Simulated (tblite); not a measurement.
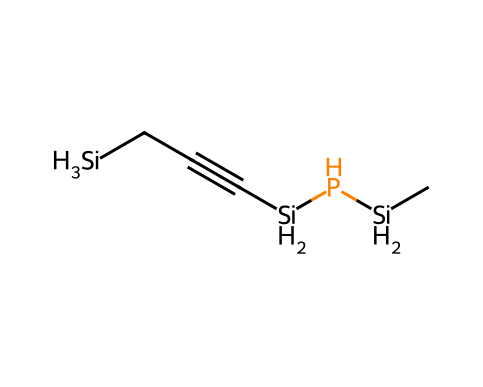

Simulated data, not a measurement (program: tblite).

A structural formula.

> Transcribe the drawing into SMILES.

C[SiH2]P[SiH2]C#CC[SiH3]

> What is the molecular formula?

C4H13PSi3.

> An optimisation with GFN2-xTB gave a structure of which point group?

C1. Other conformers may differ.

Run time: the GFN2-xTB harmonic vibrations run behind this (21 atoms in its input) took 1.3 s of wall time on one thread of Arm Neoverse V1, with a peak memory of 0.18 GiB. The host was shared with other jobs, which can slow a run.
